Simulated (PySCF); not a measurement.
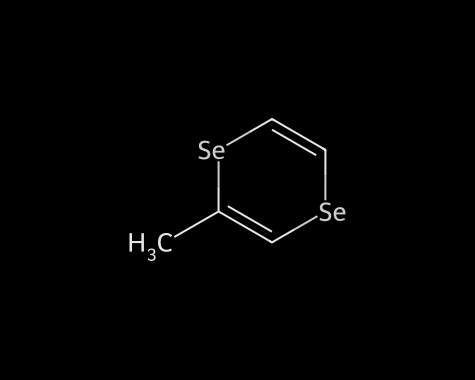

Computed geometry: GFN2-xTB optimisation. No frequency run is at hand to confirm it as a minimum. Level of theory: ωB97X-D/def2-SVPD, gas phase (PySCF 2.14.0). Excitations: vertical, linear response.

Predict the main results.

The species is C5H6Se2 (`CC1=C[Se]C=C[Se]1`).
- dipole moment: 1.36 D
- HOMO energy (Kohn–Sham orbital): −7.54 eV
- LUMO energy (Kohn–Sham orbital): 0.97 eV
- HOMO–LUMO gap: 8.50 eV
- mean static polarisability: 109.5 bohr³
- lowest vertical singlet excitation: 3.97 eV
- its oscillator strength: 0.001
- brightest of the 8 lowest singlets: 5.09 eV
- its oscillator strength: 0.12

The geometry is semi-empirical. Around Se such bond lengths and angles can be off by a tenth of an ångström or more and by several degrees, and values that hang on the shape move with them.

Cost: the TDDFT wB97X-D/def2-SVPD run behind this (13 atoms in its input) needed 2 min (wall time) on one thread (processor not recorded).
